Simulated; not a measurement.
## Molecular dynamics, with input and output: InHCl$_{2}$O (part 1 of 5)

InHCl$_{2}$O, computed with RHF/def2-SVP.

One setting was made poor on purpose. It belongs to a series of runs on one base structure; here: dynamics from the start. Figures and captions count atoms from 1; the log counts them from 0 in places.

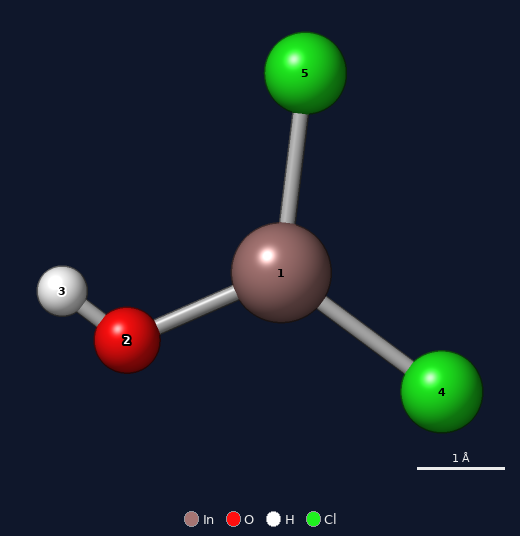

*The structure as given in the input (ball-and-stick view, seen on its broad side; atoms are numbered from 1 in the order of the input). Sticks mark near contacts.*

Bond lengths as drawn: Cl–In 2.32 to 2.34 Å, H–O 0.95 Å and In–O 1.96 Å.

The input:
```yaml
crystal:
  periodic: [false, false, false]
  atoms:
    - { symbol: In, position_ang: [-0.015224, -0.035075, -0.030013] }
    - { symbol: O, position_ang: [-0.029544, -0.124318, 1.926456] }
    - { symbol: H, position_ang: [-0.857035, -0.15699, 2.38178] }
    - { symbol: Cl, position_ang: [2.009493, 0.044329, -1.168492] }
    - { symbol: Cl, position_ang: [-2.017191, -0.009346, -1.232631] }
basis:
  gaussian: { orbitals: def2-SVP }
hamiltonian:
  xc: hf
md:
  timestep: 0.5
  n_steps: 166
  ensemble: nvt_nose_hoover
  temperature: 300.0
  initial_velocities: maxwell_boltzmann
  seed: 34699
  nose_hoover: { tau: 3.0, chain_length: 1 }
```

Hardware: 1 thread of Intel Xeon (Granite Rapids), 32 GiB of memory available, shared host.

Launched with:
```bash
dft run input.yaml --threads 1 --pin off --max-ram 2048MiB --backend cpu --events-out ev --progress --plain --runs-dir out
```

The program's output:
```
Engine: dft, x86_64-unknown-linux-gnu
Functional definition: HF
  exchange = exact_x
  correlation = 0
897 factors; integrals over basis functions are off by at most 2.0e-4 eV
mean field evaluation 1: about -32199.3534 eV, gradient 3.8e1 eV
mean field evaluation 2: about -32199.3595 eV, gradient 3.8e1 eV
mean field evaluation 4: about -32202.4922 eV, gradient 2.3e0 eV
mean field evaluation 8: about -32202.5113 eV, gradient 9.9e-5 eV
mean field -32202.51134135 eV, -1183.4204641484 hartree, gradient 1.4e-5 eV, S^2 0.000000; 0 other end points of the search recorded, 0 dependent functions left out
the calculation of the forces begins
reference -32202.51134135 eV, -1183.4204641484 hartree; 32, 32 occupied and 49, 49 virtual orbitals, 897 factors
md step     0: t =     0.00 fs  T =   300.0 K  F+E_penalty+E_count = -32202.51134135 eV  E_kin = 0.116334 eV  conserved = -32202.39500735 eV  (28 SCF iters)
these checks for a lower state are left out or cut short: starts, cluster_reference, orbital_swaps, neighbouring_geometries, increment
897 factors; integrals over basis functions are off by at most 2.0e-4 eV
mean field evaluation 16: about -32202.5109 eV, gradient 2.9e-4 eV
mean field -32202.51087245 eV, -1183.4204469167 hartree, gradient 1.1e-5 eV, S^2 0.000000; 0 other end points of the search recorded, 0 dependent functions left out
the calculation of the forces begins
reference -32202.51087245 eV, -1183.4204469167 hartree; 32, 32 occupied and 49, 49 virtual orbitals, 897 factors
md step     1: t =     0.50 fs  T =   298.8 K  F+E_penalty+E_count = -32202.51087245 eV  E_kin = 0.115881 eV  conserved = -32202.39499489 eV  (29 SCF iters)
[... from here on the SCF iterations and repeated set-up lines of each step are left out, up to the last step ...]
md step     2: t =     1.00 fs  T =   295.8 K  F+E_penalty+E_count = -32202.50964526 eV  E_kin = 0.114716 eV  conserved = -32202.39496553 eV  (29 SCF iters)
md step     3: t =     1.50 fs  T =   292.2 K  F+E_penalty+E_count = -32202.50810668 eV  E_kin = 0.113328 eV  conserved = -32202.39493714 eV  (30 SCF iters)
md step     4: t =     2.00 fs  T =   289.3 K  F+E_penalty+E_count = -32202.50668747 eV  E_kin = 0.112200 eV  conserved = -32202.39492762 eV  (30 SCF iters)
md step     5: t =     2.50 fs  T =   287.6 K  F+E_penalty+E_count = -32202.50553015 eV  E_kin = 0.111525 eV  conserved = -32202.39494278 eV  (30 SCF iters)
md step     6: t =     3.00 fs  T =   286.5 K  F+E_penalty+E_count = -32202.50440242 eV  E_kin = 0.111117 eV  conserved = -32202.39497185 eV  (30 SCF iters)
md step     7: t =     3.50 fs  T =   285.1 K  F+E_penalty+E_count = -32202.50285647 eV  E_kin = 0.110572 eV  conserved = -32202.39499515 eV  (30 SCF iters)
md step     8: t =     4.00 fs  T =   282.5 K  F+E_penalty+E_count = -32202.50052211 eV  E_kin = 0.109557 eV  conserved = -32202.39499806 eV  (30 SCF iters)
md step     9: t =     4.50 fs  T =   278.6 K  F+E_penalty+E_count = -32202.49733658 eV  E_kin = 0.108054 eV  conserved = -32202.39497840 eV  (30 SCF iters)
md step    10: t =     5.00 fs  T =   274.4 K  F+E_penalty+E_count = -32202.49358028 eV  E_kin = 0.106393 eV  conserved = -32202.39494709 eV  (30 SCF iters)
md step    11: t =     5.50 fs  T =   271.0 K  F+E_penalty+E_count = -32202.48971512 eV  E_kin = 0.105090 eV  conserved = -32202.39492076 eV  (30 SCF iters)
md step    12: t =     6.00 fs  T =   269.7 K  F+E_penalty+E_count = -32202.48613222 eV  E_kin = 0.104588 eV  conserved = -32202.39491260 eV  (30 SCF iters)
md step    13: t =     6.50 fs  T =   270.9 K  F+E_penalty+E_count = -32202.48294575 eV  E_kin = 0.105043 eV  conserved = -32202.39492609 eV  (30 SCF iters)
md step    14: t =     7.00 fs  T =   274.0 K  F+E_penalty+E_count = -32202.47993112 eV  E_kin = 0.106252 eV  conserved = -32202.39495308 eV  (30 SCF iters)
md step    15: t =     7.50 fs  T =   277.9 K  F+E_penalty+E_count = -32202.47664067 eV  E_kin = 0.107757 eV  conserved = -32202.39497721 eV  (30 SCF iters)
md step    16: t =     8.00 fs  T =   281.3 K  F+E_penalty+E_count = -32202.47265060 eV  E_kin = 0.109091 eV  conserved = -32202.39498179 eV  (30 SCF iters)
md step    17: t =     8.50 fs  T =   283.8 K  F+E_penalty+E_count = -32202.46782221 eV  E_kin = 0.110053 eV  conserved = -32202.39495970 eV  (30 SCF iters)
md step    18: t =     9.00 fs  T =   285.8 K  F+E_penalty+E_count = -32202.46242481 eV  E_kin = 0.110842 eV  conserved = -32202.39491993 eV  (29 SCF iters)
md step    19: t =     9.50 fs  T =   288.7 K  F+E_penalty+E_count = -32202.45701590 eV  E_kin = 0.111958 eV  conserved = -32202.39488442 eV  (30 SCF iters)
md step    20: t =    10.00 fs  T =   293.7 K  F+E_penalty+E_count = -32202.45211589 eV  E_kin = 0.113877 eV  conserved = -32202.39487478 eV  (30 SCF iters)
md step    21: t =    10.50 fs  T =   300.9 K  F+E_penalty+E_count = -32202.44787257 eV  E_kin = 0.116694 eV  conserved = -32202.39489656 eV  (30 SCF iters)
md step    22: t =    11.00 fs  T =   309.4 K  F+E_penalty+E_count = -32202.44395258 eV  E_kin = 0.119982 eV  conserved = -32202.39493414 eV  (31 SCF iters)
md step    23: t =    11.50 fs  T =   317.2 K  F+E_penalty+E_count = -32202.43975392 eV  E_kin = 0.122985 eV  conserved = -32202.39496114 eV  (30 SCF iters)
md step    24: t =    12.00 fs  T =   322.4 K  F+E_penalty+E_count = -32202.43480415 eV  E_kin = 0.125031 eV  conserved = -32202.39495833 eV  (30 SCF iters)
md step    25: t =    12.50 fs  T =   324.7 K  F+E_penalty+E_count = -32202.42907774 eV  E_kin = 0.125900 eV  conserved = -32202.39492528 eV  (30 SCF iters)
md step    26: t =    13.00 fs  T =   324.7 K  F+E_penalty+E_count = -32202.42303449 eV  E_kin = 0.125917 eV  conserved = -32202.39487913 eV  (30 SCF iters)
md step    27: t =    13.50 fs  T =   324.2 K  F+E_penalty+E_count = -32202.41737278 eV  E_kin = 0.125725 eV  conserved = -32202.39484368 eV  (30 SCF iters)
md step    28: t =    14.00 fs  T =   324.6 K  F+E_penalty+E_count = -32202.41265541 eV  E_kin = 0.125878 eV  conserved = -32202.39483671 eV  (30 SCF iters)
md step    29: t =    14.50 fs  T =   326.2 K  F+E_penalty+E_count = -32202.40901354 eV  E_kin = 0.126509 eV  conserved = -32202.39486134 eV  (30 SCF iters)
md step    30: t =    15.00 fs  T =   328.1 K  F+E_penalty+E_count = -32202.40607896 eV  E_kin = 0.127233 eV  conserved = -32202.39490410 eV  (30 SCF iters)
md step    31: t =    15.50 fs  T =   328.4 K  F+E_penalty+E_count = -32202.40318685 eV  E_kin = 0.127358 eV  conserved = -32202.39494036 eV  (30 SCF iters)
md step    32: t =    16.00 fs  T =   325.7 K  F+E_penalty+E_count = -32202.39976378 eV  E_kin = 0.126311 eV  conserved = -32202.39494660 eV  (30 SCF iters)
md step    33: t =    16.50 fs  T =   319.9 K  F+E_penalty+E_count = -32202.39570156 eV  E_kin = 0.124042 eV  conserved = -32202.39491503 eV  (30 SCF iters)
md step    34: t =    17.00 fs  T =   312.4 K  F+E_penalty+E_count = -32202.39147941 eV  E_kin = 0.121151 eV  conserved = -32202.39486184 eV  (30 SCF iters)
md step    35: t =    17.50 fs  T =   305.8 K  F+E_penalty+E_count = -32202.38791116 eV  E_kin = 0.118594 eV  conserved = -32202.39481981 eV  (30 SCF iters)
md step    36: t =    18.00 fs  T =   302.1 K  F+E_penalty+E_count = -32202.38564120 eV  E_kin = 0.117144 eV  conserved = -32202.39481661 eV  (30 SCF iters)
md step    37: t =    18.50 fs  T =   301.6 K  F+E_penalty+E_count = -32202.38472278 eV  E_kin = 0.116945 eV  conserved = -32202.39485433 eV  (30 SCF iters)
md step    38: t =    19.00 fs  T =   302.9 K  F+E_penalty+E_count = -32202.38458362 eV  E_kin = 0.117471 eV  conserved = -32202.39490763 eV  (30 SCF iters)
md step    39: t =    19.50 fs  T =   304.1 K  F+E_penalty+E_count = -32202.38440492 eV  E_kin = 0.117915 eV  conserved = -32202.39494266 eV  (30 SCF iters)
md step    40: t =    20.00 fs  T =   303.6 K  F+E_penalty+E_count = -32202.38363917 eV  E_kin = 0.117726 eV  conserved = -32202.39493949 eV  (30 SCF iters)
md step    41: t =    20.50 fs  T =   301.6 K  F+E_penalty+E_count = -32202.38232219 eV  E_kin = 0.116944 eV  conserved = -32202.39490268 eV  (30 SCF iters)
md step    42: t =    21.00 fs  T =   299.5 K  F+E_penalty+E_count = -32202.38101277 eV  E_kin = 0.116142 eV  conserved = -32202.39485521 eV  (30 SCF iters)
md step    43: t =    21.50 fs  T =   299.3 K  F+E_penalty+E_count = -32202.38044238 eV  E_kin = 0.116068 eV  conserved = -32202.39482388 eV  (30 SCF iters)
md step    44: t =    22.00 fs  T =   302.2 K  F+E_penalty+E_count = -32202.38109720 eV  E_kin = 0.117193 eV  conserved = -32202.39482591 eV  (30 SCF iters)
md step    45: t =    22.50 fs  T =   308.0 K  F+E_penalty+E_count = -32202.38294643 eV  E_kin = 0.119430 eV  conserved = -32202.39486125 eV  (30 SCF iters)
md step    46: t =    23.00 fs  T =   314.9 K  F+E_penalty+E_count = -32202.38544008 eV  E_kin = 0.122121 eV  conserved = -32202.39491259 eV  (30 SCF iters)
md step    47: t =    23.50 fs  T =   320.6 K  F+E_penalty+E_count = -32202.38778119 eV  E_kin = 0.124338 eV  conserved = -32202.39495261 eV  (30 SCF iters)
md step    48: t =    24.00 fs  T =   323.3 K  F+E_penalty+E_count = -32202.38935478 eV  E_kin = 0.125352 eV  conserved = -32202.39495799 eV  (30 SCF iters)
md step    49: t =    24.50 fs  T =   322.4 K  F+E_penalty+E_count = -32202.39008971 eV  E_kin = 0.125034 eV  conserved = -32202.39492445 eV  (30 SCF iters)
md step    50: t =    25.00 fs  T =   319.6 K  F+E_penalty+E_count = -32202.39051563 eV  E_kin = 0.123919 eV  conserved = -32202.39487284 eV  (30 SCF iters)
md step    51: t =    25.50 fs  T =   316.8 K  F+E_penalty+E_count = -32202.39143015 eV  E_kin = 0.122842 eV  conserved = -32202.39483815 eV  (30 SCF iters)
md step    52: t =    26.00 fs  T =   315.6 K  F+E_penalty+E_count = -32202.39336087 eV  E_kin = 0.122365 eV  conserved = -32202.39484515 eV  (30 SCF iters)
md step    53: t =    26.50 fs  T =   315.6 K  F+E_penalty+E_count = -32202.39619450 eV  E_kin = 0.122400 eV  conserved = -32202.39489028 eV  (30 SCF iters)
md step    54: t =    27.00 fs  T =   315.4 K  F+E_penalty+E_count = -32202.39924387 eV  E_kin = 0.122287 eV  conserved = -32202.39494457 eV  (30 SCF iters)
md step    55: t =    27.50 fs  T =   312.7 K  F+E_penalty+E_count = -32202.40169697 eV  E_kin = 0.121276 eV  conserved = -32202.39497544 eV  (29 SCF iters)
md step    56: t =    28.00 fs  T =   307.0 K  F+E_penalty+E_count = -32202.40311563 eV  E_kin = 0.119039 eV  conserved = -32202.39496808 eV  (29 SCF iters)
md step    57: t =    28.50 fs  T =   298.9 K  F+E_penalty+E_count = -32202.40365652 eV  E_kin = 0.115891 eV  conserved = -32202.39493153 eV  (29 SCF iters)
md step    58: t =    29.00 fs  T =   290.4 K  F+E_penalty+E_count = -32202.40392054 eV  E_kin = 0.112599 eV  conserved = -32202.39488965 eV  (30 SCF iters)
md step    59: t =    29.50 fs  T =   283.6 K  F+E_penalty+E_count = -32202.40457552 eV  E_kin = 0.109967 eV  conserved = -32202.39486649 eV  (29 SCF iters)
md step    60: t =    30.00 fs  T =   279.7 K  F+E_penalty+E_count = -32202.40598550 eV  E_kin = 0.108447 eV  conserved = -32202.39487457 eV  (30 SCF iters)
md step    61: t =    30.50 fs  T =   278.4 K  F+E_penalty+E_count = -32202.40802807 eV  E_kin = 0.107961 eV  conserved = -32202.39490979 eV  (30 SCF iters)
md step    62: t =    31.00 fs  T =   278.5 K  F+E_penalty+E_count = -32202.41016993 eV  E_kin = 0.108000 eV  conserved = -32202.39495358 eV  (30 SCF iters)
md step    63: t =    31.50 fs  T =   278.3 K  F+E_penalty+E_count = -32202.41175962 eV  E_kin = 0.107934 eV  conserved = -32202.39498153 eV  (29 SCF iters)
md step    64: t =    32.00 fs  T =   276.9 K  F+E_penalty+E_count = -32202.41239885 eV  E_kin = 0.107390 eV  conserved = -32202.39497637 eV  (29 SCF iters)
md step    65: t =    32.50 fs  T =   274.6 K  F+E_penalty+E_count = -32202.41219507 eV  E_kin = 0.106503 eV  conserved = -32202.39493956 eV  (29 SCF iters)
md step    66: t =    33.00 fs  T =   273.0 K  F+E_penalty+E_count = -32202.41172728 eV  E_kin = 0.105864 eV  conserved = -32202.39489312 eV  (30 SCF iters)
md step    67: t =    33.50 fs  T =   273.8 K  F+E_penalty+E_count = -32202.41170858 eV  E_kin = 0.106180 eV  conserved = -32202.39486699 eV  (30 SCF iters)
md step    68: t =    34.00 fs  T =   278.0 K  F+E_penalty+E_count = -32202.41253792 eV  E_kin = 0.107821 eV  conserved = -32202.39487852 eV  (30 SCF iters)
md step    69: t =    34.50 fs  T =   285.1 K  F+E_penalty+E_count = -32202.41404104 eV  E_kin = 0.110561 eV  conserved = -32202.39491955 eV  (29 SCF iters)
md step    70: t =    35.00 fs  T =   293.2 K  F+E_penalty+E_count = -32202.41558781 eV  E_kin = 0.113684 eV  conserved = -32202.39496228 eV  (29 SCF iters)
md step    71: t =    35.50 fs  T =   300.2 K  F+E_penalty+E_count = -32202.41650607 eV  E_kin = 0.116396 eV  conserved = -32202.39497917 eV  (29 SCF iters)
md step    72: t =    36.00 fs  T =   305.0 K  F+E_penalty+E_count = -32202.41650591 eV  E_kin = 0.118263 eV  conserved = -32202.39496027 eV  (28 SCF iters)
md step    73: t =    36.50 fs  T =   307.9 K  F+E_penalty+E_count = -32202.41584543 eV  E_kin = 0.119413 eV  conserved = -32202.39491761 eV  (28 SCF iters)
md step    74: t =    37.00 fs  T =   310.4 K  F+E_penalty+E_count = -32202.41516134 eV  E_kin = 0.120379 eV  conserved = -32202.39487559 eV  (28 SCF iters)
md step    75: t =    37.50 fs  T =   313.9 K  F+E_penalty+E_count = -32202.41509567 eV  E_kin = 0.121719 eV  conserved = -32202.39485690 eV  (29 SCF iters)
md step    76: t =    38.00 fs  T =   318.8 K  F+E_penalty+E_count = -32202.41593705 eV  E_kin = 0.123630 eV  conserved = -32202.39487132 eV  (29 SCF iters)
md step    77: t =    38.50 fs  T =   324.4 K  F+E_penalty+E_count = -32202.41746096 eV  E_kin = 0.125779 eV  conserved = -32202.39491115 eV  (28 SCF iters)
md step    78: t =    39.00 fs  T =   328.6 K  F+E_penalty+E_count = -32202.41904823 eV  E_kin = 0.127429 eV  conserved = -32202.39495431 eV  (28 SCF iters)
md step    79: t =    39.50 fs  T =   329.6 K  F+E_penalty+E_count = -32202.42003328 eV  E_kin = 0.127831 eV  conserved = -32202.39497551 eV  (29 SCF iters)
md step    80: t =    40.00 fs  T =   326.7 K  F+E_penalty+E_count = -32202.42010491 eV  E_kin = 0.126671 eV  conserved = -32202.39496001 eV  (28 SCF iters)
md step    81: t =    40.50 fs  T =   320.5 K  F+E_penalty+E_count = -32202.41952266 eV  E_kin = 0.124291 eV  conserved = -32202.39491625 eV  (28 SCF iters)
md step    82: t =    41.00 fs  T =   313.4 K  F+E_penalty+E_count = -32202.41897554 eV  E_kin = 0.121519 eV  conserved = -32202.39487226 eV  (28 SCF iters)
md step    83: t =    41.50 fs  T =   307.3 K  F+E_penalty+E_count = -32202.41914146 eV  E_kin = 0.119175 eV  conserved = -32202.39485795 eV  (30 SCF iters)
md step    84: t =    42.00 fs  T =   303.2 K  F+E_penalty+E_count = -32202.42023431 eV  E_kin = 0.117594 eV  conserved = -32202.39488343 eV  (30 SCF iters)
md step    85: t =    42.50 fs  T =   300.4 K  F+E_penalty+E_count = -32202.42186296 eV  E_kin = 0.116481 eV  conserved = -32202.39493172 eV  (28 SCF iters)
md step    86: t =    43.00 fs  T =   297.1 K  F+E_penalty+E_count = -32202.42329842 eV  E_kin = 0.115204 eV  conserved = -32202.39497209 eV  (28 SCF iters)
md step    87: t =    43.50 fs  T =   292.1 K  F+E_penalty+E_count = -32202.42394323 eV  E_kin = 0.113271 eV  conserved = -32202.39498167 eV  (28 SCF iters)
md step    88: t =    44.00 fs  T =   285.4 K  F+E_penalty+E_count = -32202.42367623 eV  E_kin = 0.110678 eV  conserved = -32202.39495860 eV  (28 SCF iters)
md step    89: t =    44.50 fs  T =   278.3 K  F+E_penalty+E_count = -32202.42287574 eV  E_kin = 0.107920 eV  conserved = -32202.39491938 eV  (29 SCF iters)
md step    90: t =    45.00 fs  T =   272.6 K  F+E_penalty+E_count = -32202.42215809 eV  E_kin = 0.105710 eV  conserved = -32202.39488785 eV  (30 SCF iters)
md step    91: t =    45.50 fs  T =   269.7 K  F+E_penalty+E_count = -32202.42201352 eV  E_kin = 0.104599 eV  conserved = -32202.39488155 eV  (30 SCF iters)
md step    92: t =    46.00 fs  T =   270.0 K  F+E_penalty+E_count = -32202.42253876 eV  E_kin = 0.104714 eV  conserved = -32202.39490413 eV  (30 SCF iters)
md step    93: t =    46.50 fs  T =   272.6 K  F+E_penalty+E_count = -32202.42338374 eV  E_kin = 0.105709 eV  conserved = -32202.39494393 eV  (30 SCF iters)
md step    94: t =    47.00 fs  T =   275.8 K  F+E_penalty+E_count = -32202.42393069 eV  E_kin = 0.106952 eV  conserved = -32202.39497936 eV  (30 SCF iters)
md step    95: t =    47.50 fs  T =   278.1 K  F+E_penalty+E_count = -32202.42362457 eV  E_kin = 0.107858 eV  conserved = -32202.39498938 eV  (29 SCF iters)
md step    96: t =    48.00 fs  T =   279.1 K  F+E_penalty+E_count = -32202.42229255 eV  E_kin = 0.108220 eV  conserved = -32202.39496620 eV  (28 SCF iters)
md step    97: t =    48.50 fs  T =   279.4 K  F+E_penalty+E_count = -32202.42026329 eV  E_kin = 0.108331 eV  conserved = -32202.39492253 eV  (29 SCF iters)
md step    98: t =    49.00 fs  T =   280.6 K  F+E_penalty+E_count = -32202.41817845 eV  E_kin = 0.108798 eV  conserved = -32202.39488587 eV  (30 SCF iters)
md step    99: t =    49.50 fs  T =   284.0 K  F+E_penalty+E_count = -32202.41657990 eV  E_kin = 0.110130 eV  conserved = -32202.39488113 eV  (29 SCF iters)
md step   100: t =    50.00 fs  T =   289.7 K  F+E_penalty+E_count = -32202.41553262 eV  E_kin = 0.112349 eV  conserved = -32202.39491221 eV  (30 SCF iters)
md step   101: t =    50.50 fs  T =   296.3 K  F+E_penalty+E_count = -32202.41455326 eV  E_kin = 0.114906 eV  conserved = -32202.39495838 eV  (30 SCF iters)
md step   102: t =    51.00 fs  T =   301.6 K  F+E_penalty+E_count = -32202.41290687 eV  E_kin = 0.116967 eV  conserved = -32202.39498957 eV  (28 SCF iters)
md step   103: t =    51.50 fs  T =   304.0 K  F+E_penalty+E_count = -32202.41006609 eV  E_kin = 0.117890 eV  conserved = -32202.39498615 eV  (28 SCF iters)
md step   104: t =    52.00 fs  T =   303.2 K  F+E_penalty+E_count = -32202.40602747 eV  E_kin = 0.117578 eV  conserved = -32202.39495022 eV  (29 SCF iters)
md step   105: t =    52.50 fs  T =   300.4 K  F+E_penalty+E_count = -32202.40130004 eV  E_kin = 0.116502 eV  conserved = -32202.39490202 eV  (30 SCF iters)
```

Run time: the run behind this (5 atoms in its input) took 3.5 min of wall time on one thread of Intel Xeon 6975P-C (Granite Rapids). The machine was shared with other jobs. The program was a development build.
